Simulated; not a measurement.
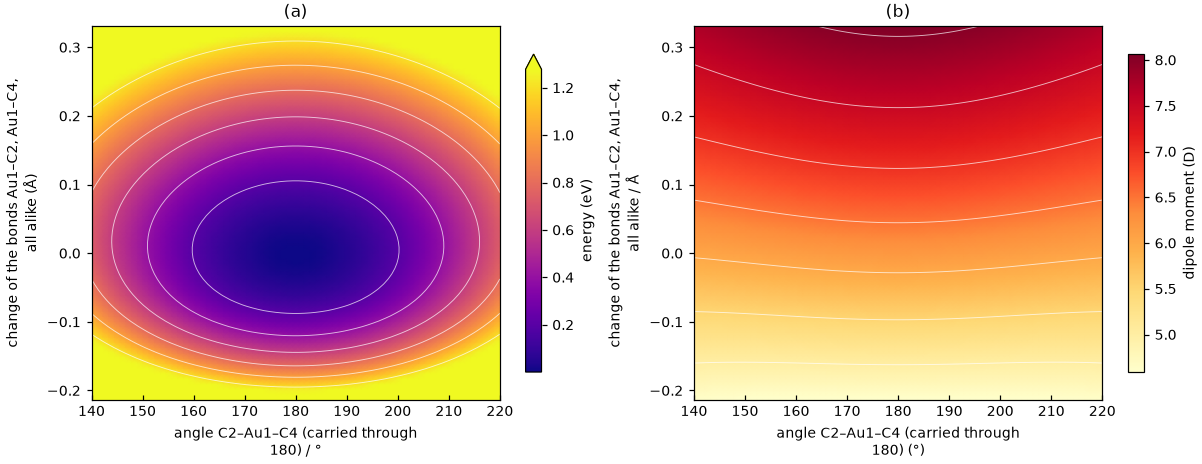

Au(CO)(CN) (C₂AuNO). Coordinates scanned: (1) angle C2–Au1–C4 (carried through 180); (2) change of the bonds Au1–C2, Au1–C4, all alike. Nothing is relaxed (all other coordinates rigid). The scan uses a 9 × 9 grid; 67 points were computed and 14 follow by symmetry. Points are written as (first, second). All energies are given in eV relative to the relaxed molecule at the same level. These are results of RKS r2SCAN-D4/def2-TZVP, not measurements.

Panel (a) is the energy and panel (b) the computed dipole moment on the same grid.

Drawn: a smooth colour map with a few white contour lines, one colour for all values above the top of the scale. Between grid points the surface is interpolated.

Q: How does the dipole moment vary over the map, and what is it at the lowest grid point?

A: Leaving out the highest fifth of the energies, it runs from 5.09 D at (210°, −0.146 Å) to 8.06 D at (180°, 0.331 Å). At the lowest grid point, (180°, −0.010 Å), it is 6.13 D.

```csv
"second ↓, first →",140,150,160,170,180,190,200,210,220
0.331,7.73,7.86,7.97,8.04,8.06,8.04,7.97,7.86,7.73
0.263,7.45,7.56,7.66,7.73,7.76,7.73,7.66,7.56,7.45
0.195,7.13,7.23,7.32,7.39,7.41,7.39,7.32,7.23,7.13
0.126,6.77,6.86,6.94,6.99,7.01,6.99,6.94,6.86,6.77
0.058,6.39,6.46,6.52,6.57,6.59,6.57,6.52,6.45,6.39
−0.010,5.98,6.02,6.08,6.11,6.13,6.11,6.07,6.02,5.98
−0.078,5.55,5.57,5.60,5.63,5.64,5.63,5.60,5.57,5.55
−0.146,5.10,5.09,5.10,5.12,5.13,5.12,5.10,5.09,5.09
−0.214,4.63,4.60,4.59,4.59,4.60,4.59,4.59,4.60,4.63
```

The run behind this (5 atoms in its input) needed 11 min on one thread of Arm Neoverse V1. Launch command: `dft run input.yaml --threads 1 --pin off --max-ram 2560MiB --backend cpu --events-out ev --progress --plain --runs-dir out`. The host was shared, and the program was a development build.
